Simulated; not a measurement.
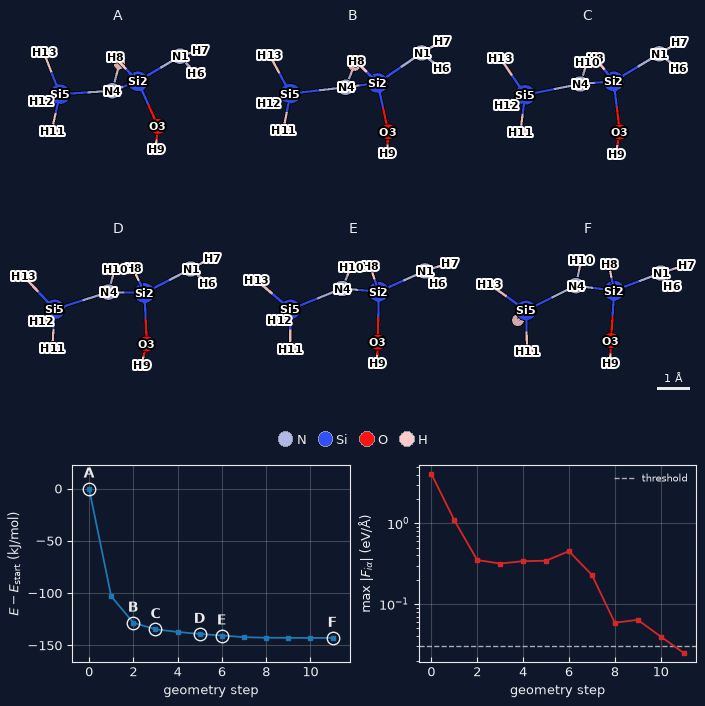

Frames of a relaxation of Si2N2H8O (coarse preliminary run), marked on the history of the run. The picture is a ball-and-stick view, seen at a tilt.

The start comes from a force field.

The calculation used RKS PBE-D4/def2-SVP.

The input:
```yaml
crystal:
  periodic: [false, false, false]
  atoms:
    - {symbol: N, position_ang: [-1.341200, 0.042800, 1.605800]}
    - {symbol: Si, position_ang: [-0.811500, -0.320700, 0.076300]}
    - {symbol: O, position_ang: [-0.703900, -1.942900, 0.121100]}
    - {symbol: N, position_ang: [0.806300, 0.295700, 0.249700]}
    - {symbol: Si, position_ang: [1.342600, 0.742300, -1.274200]}
    - {symbol: H, position_ang: [-0.815000, -0.384200, 2.273200]}
    - {symbol: H, position_ang: [-2.287600, -0.321700, 1.691900]}
    - {symbol: H, position_ang: [-1.628600, 0.245900, -0.987900]}
    - {symbol: H, position_ang: [0.230000, -2.232900, 0.379500]}
    - {symbol: H, position_ang: [0.647900, 1.119500, 0.849900]}
    - {symbol: H, position_ang: [1.424600, -0.430100, -2.125600]}
    - {symbol: H, position_ang: [2.712300, 1.304600, -1.001200]}
    - {symbol: H, position_ang: [0.444600, 1.846900, -1.843600]}
basis:
  gaussian: {orbitals: def2-SVP}
hamiltonian: {xc: pbe, dispersion: d4}
relax: {f_tol: 0.03, max_steps: 200}
```

Launched with:
```bash
dft run in.yaml --threads 4 --pin off --events-out ev --progress --plain --max-ram 10444MiB
```

### Describe the path.

After 11 geometry steps the energy has fallen by 142.8 kJ/mol. Largest force component: 4.1 eV/Å at the start, 0.025 eV/Å at the end. The atom that moves furthest after the best rigid fit is H13 (1.01 Å). By element the largest moves are H 1.01 Å, N 0.69 Å, O 0.57 Å, Si 0.24 Å. Some distances before and after: Si2–Si5 2.756 → 3.181 Å, N4–Si5 1.676 → 1.753 Å, N1–Si2 1.659 → 1.735 Å, N1–H6 0.951 → 1.023 Å. Among the angles between lasting bonds that change: Si2–N4–Si5 107.5° → 130.3°, N1–Si2–O3 102.4° → 120.0°, O3–Si2–H8 116.4° → 102.4°. Among other motions, groups turn about Si2–O3 by about 30°. The run took 16 s on 4 threads of AMD EPYC 7B13 (shared host). From step 0 to 2: H atoms move most (0.36 Å), energy −128.3 kJ/mol. From step 2 to 3: H9 moves most (0.20 Å), energy −6.23 kJ/mol. From step 3 to 5: H atoms move most (0.29 Å), energy −4.51 kJ/mol. From step 5 to 6: H atoms move most (0.20 Å), energy −1.50 kJ/mol. From step 6 to 11: H10 moves most (0.31 Å), energy −2.31 kJ/mol.
